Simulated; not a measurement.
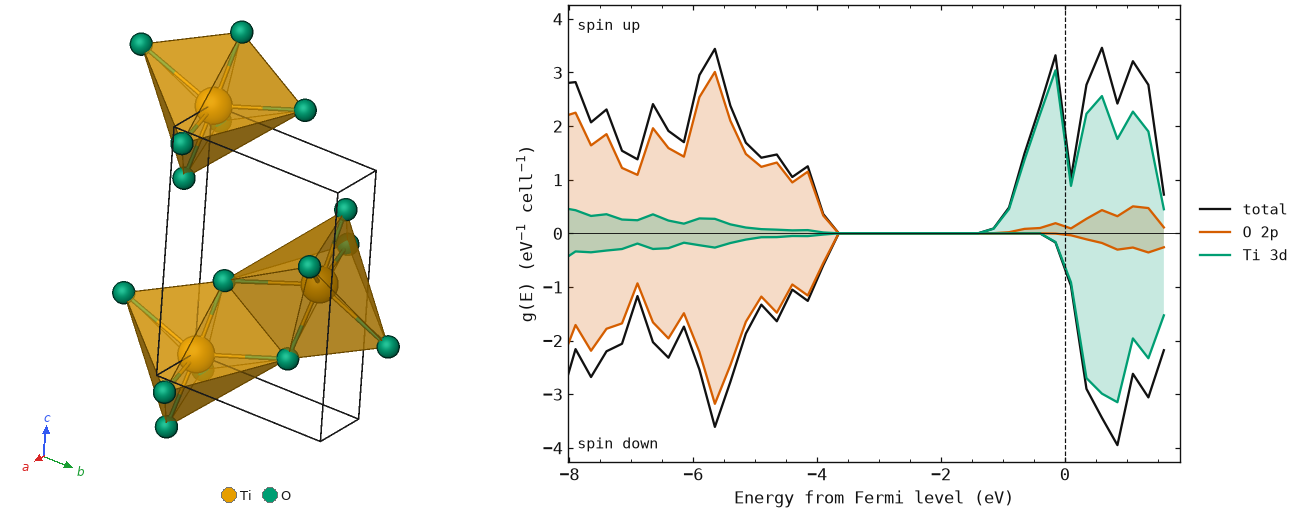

Density of states, beside the structure. Energies are counted from the Fermi level. The partial curves are projected on Löwdin-orthogonalised atomic shells. Spin-down states are drawn negative.

The material is TiO2, space group P1 (No. 1), 6 atoms in the cell, cell charge −2 e; a = 5.57 Å, b = 5.55 Å, c = 5.46 Å, α = 139.11°, β = 139.77°, γ = 58.32°.

Level of theory: DFT with LDA, PAW plane waves, spin-polarised, 5×5×7 k mesh, 420 eV cutoff.

Metal or insulator, and how many states lie at the Fermi level?

It is a metal. The density of states at the Fermi level isn't well fixed here: it changes fast, and within 0.3 eV it runs from 2 to 4.9 per eV and cell.

Which states dominate at the Fermi level?

By projected weight, the states within 0.3 eV of the Fermi level are Ti 3d almost alone.

What do the unequal spin channels mean for the moment?

The two spin channels differ: the cell has a net moment of 1.9 μB, with spin up in the majority.

The atoms aren't at rest in this cell (largest force 9.4 eV/Å), so the relaxed material can differ. The cell carries a charge of -2 e on a uniform background.

The run behind this (6 atoms in its input) needed 85 s (wall time) on one thread (processor not recorded). The program was a development build.
